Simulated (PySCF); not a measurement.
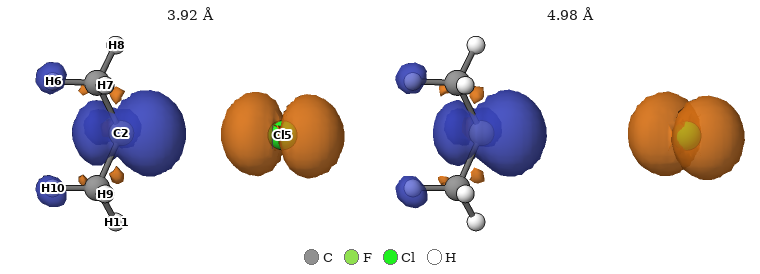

*C3H6ClF, SMILES `CC(C)(F)Cl`. Rigid stretch of the C2–Cl5 bond. Broken-symmetry UHF spin density at ±0.03 e/Å³ (orange: α, blue: β).*

Level of theory: cc-pVDZ basis (PySCF), at a geometry from GFN2-xTB. No frequency check shows the geometry to be a minimum. GFN2-xTB bond lengths at metals and heavier atoms can be off by up to 0.1 Å and shapes distorted, which carries into these values.

**How does the broken-symmetry solution share the spin, and how far is it from a pure singlet?**

At 4.98 Å excess α spin lies mostly on Cl5 and excess β on C2; the two could be swapped at no cost. ⟨S²⟩ is 1.01 at 3.92 Å and 1.01 at 4.98 Å, against 0 for a pure singlet and 1 for an equal mix of singlet and triplet.

**Where does the UHF solution part from RHF?**

Between 2.14 Å (⟨S²⟩ = 0, the two coincide) and 2.40 Å (⟨S²⟩ = 0.26); at 4.98 Å ⟨S²⟩ is 1.01 and UHF lies 3.7 eV below RHF.

**How much energy does the stretch cost?**

By CASSCF, 3.0 eV from the lowest point of the scan (1.78 Å) to 4.98 Å; RHF gives 6.1 eV from its own lowest point. The fragments aren't relaxed and dynamic correlation is missing, so this isn't a bond dissociation energy.

Run time: 9.7 min on 1 thread of Arm Neoverse V1 (shared host), peak memory 0.41 GiB.
